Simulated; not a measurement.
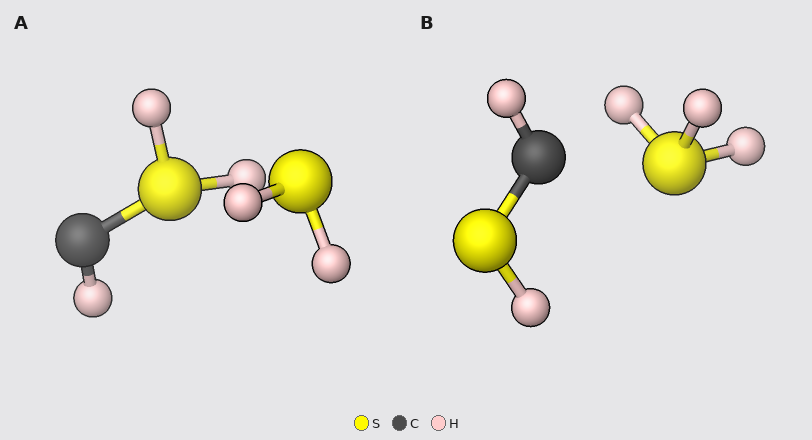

2 stationary structures of one formula. The species has charge +1 and is a spin singlet. Geometries: PBE0-D4/def2-TZVP. Electronic energies: ωB97M-V/def2-TZVPP, without zero-point energy. No frequency run is at hand to confirm each as a minimum. Each is one conformer, not always the lowest.

Which structure is the most stable?

B is lowest (Cs); A lies 154.9 kJ/mol above it.

Give E(B) − E(A) in kJ/mol at these levels too: RHF-CCSD(T) (frozen core)/def2-TZVPP; PBE-D4/def2-TZVPP; PBE0-D4/def2-TZVP; ωB97M-V/def2-TZVPP; PBE0-D4/def2-TZVPP; B3LYP-D4/def2-TZVPP; r2SCAN-D4/def2-TZVPP.

```
                               level  E(B) − E(A) (kJ/mol)
RHF-CCSD(T) (frozen core)/def2-TZVPP                −154.8
                   PBE-D4/def2-TZVPP                −133.2
                   PBE0-D4/def2-TZVP                −146.0
                  ωB97M-V/def2-TZVPP                −154.9
                  PBE0-D4/def2-TZVPP                −145.3
                 B3LYP-D4/def2-TZVPP                −143.7
                r2SCAN-D4/def2-TZVPP                −133.6
```

Cost: 14 timed runs behind this (inputs of 8 atoms) needed 1.6 s to 1.8 min of wall time each (median 3.8 s), on 2 threads of Arm Neoverse V2. The hosts were shared with other jobs. The program was a development build.
